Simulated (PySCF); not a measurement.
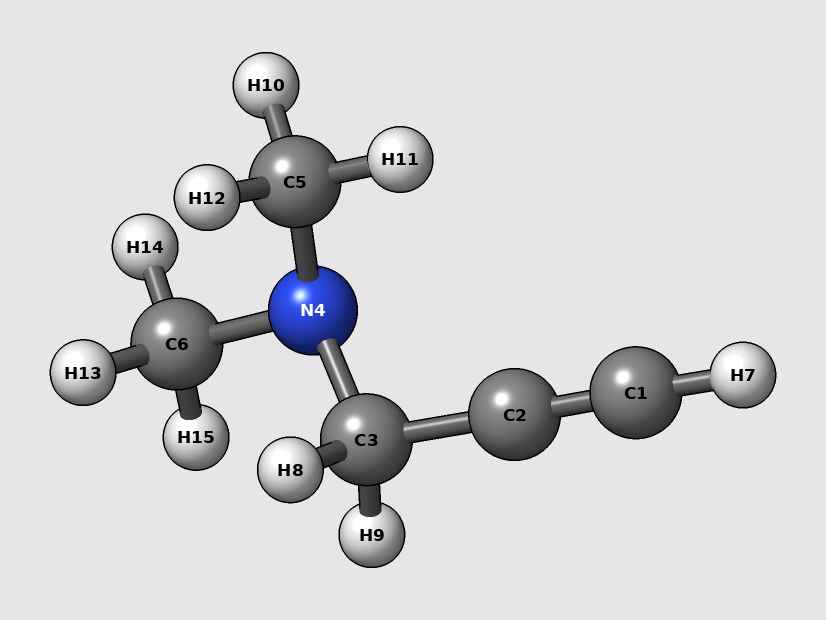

Every bond is drawn as one stick. The geometry was computed by an optimisation with GFN2-xTB. No frequency run is at hand to confirm it as a minimum. Computed with PBE0/pcSseg-1 (PySCF 2.14.0).

Which bond has the highest Mayer bond order?

C1–C2, 2.52, at a length of 1.197 Å.

List the Mayer bond orders of C1–C2, C1–H7, C2–C3, C3–N4, C3–H8, C3–H9, N4–C5, N4–C6, C5–H10, C5–H11, C5–H12, C6–H13, C6–H14, C6–H15.

```tsv
bond	Mayer order	length (Å)
C1–C2	2.52	1.197
C1–H7	1.15	1.049
C2–C3	1.11	1.451
C3–N4	1.00	1.456
C3–H8	0.90	1.109
C3–H9	0.91	1.095
N4–C5	0.97	1.447
N4–C6	0.98	1.445
C5–H10	0.97	1.089
C5–H11	0.96	1.088
C5–H12	0.95	1.103
C6–H13	0.95	1.103
C6–H14	0.97	1.089
C6–H15	0.96	1.089
```

Timing: the PBE0/pcSseg-1 NMR shielding run behind this (15 atoms in its input) took 24 s (wall time) on one thread of Arm Neoverse N1, with a peak memory of 0.71 GiB. The host was shared with other jobs, which can slow a run.
